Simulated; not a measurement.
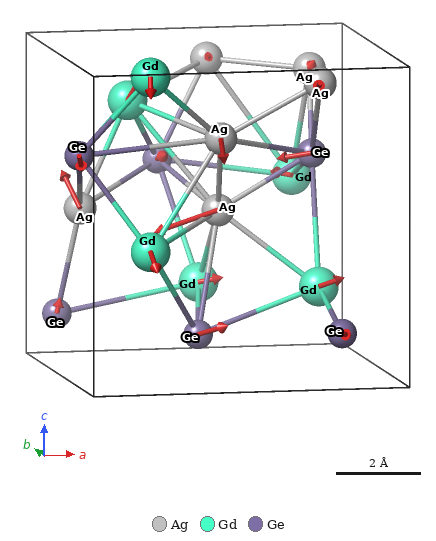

This is a relaxation of an amorphous cell of composition GdAgGe (coarse preliminary run). The starting structure is drawn; red arrows show the displacements (the part carried along by the change of the cell is left out), at their true length.

The picture is a ball-and-stick view of the cell of the calculation (origin shifted), seen slightly off an axis.

All numbers below come from an electronic-structure code, DFT PBEsol, scalar-relativistic, plane waves, PAW. Set-up: plane-wave cutoff 420 eV; k-point mesh 1 × 1 × 1; occupations gaussian; smearing width 0.05 eV; collinear spin; cell relaxed at fixed shape; force threshold 0.05 eV/Å; at most 45 steps.

What happened in the run?

Answer. The energy falls by 217 meV per atom in 21 accepted moves (23 points after the start). Largest force component: 1.2 eV/Å at the start, 0.05 eV/Å at the end. The pressure goes from −4.02 to 0.07 GPa. The line search rejected the trial step at point 15 of the run. At 1 point the geometry stayed and the basis and grid were re-selected for the new cell (energy shift of 0.9 meV per atom at most each time). The largest move relative to the cell is that of an Ag atom, 1.64 Å along [−3 0 −1]. Largest moves by element: Ag 1.64 Å, Ge 1.02 Å, Gd 0.88 Å. The volume changes by −15.1 %, with a = b = c 7.712 → 7.302 Å (−5.3 %). Among the contacts that change: Ag–Gd 5.722 → 3.126 Å, Ag–Gd 5.202 → 3.316 Å, Ag–Ge 4.827 → 3.022 Å, Ag–Ge 4.506 → 2.794 Å. New bonds form, among them: Ag–Ag (3.74 → 2.81 Å), Ag–Gd (4.16 → 3.00 Å), Ag–Gd (4.40 → 3.32 Å), Ag–Gd (5.20 → 3.32 Å). Bonds break, among them: Ag–Gd (3.02 → 4.56 Å). Among the angles between lasting bonds that change: Ag–Ag–Gd 171.9° → 104.5°, Ag–Ge–Gd 132.0° → 78.5°, Gd–Ag–Gd 102.6° → 143.1°.

Limits of the set-up: the periodic images lie only 7.7 Å apart, so the values are limited by the cell's size.

The PBEsol cell relaxation behind this (18 atoms in its input) needed 99 s (wall time) on 8 threads of Arm Neoverse V2, with a peak memory of 0.98 GiB. Launch command: `dft run input.yaml --threads 8 --pin off --max-ram 14336MiB --backend cpu --events-out ev --progress --plain --runs-dir out`. The host was shared, so the time is rough. The program was a development build.
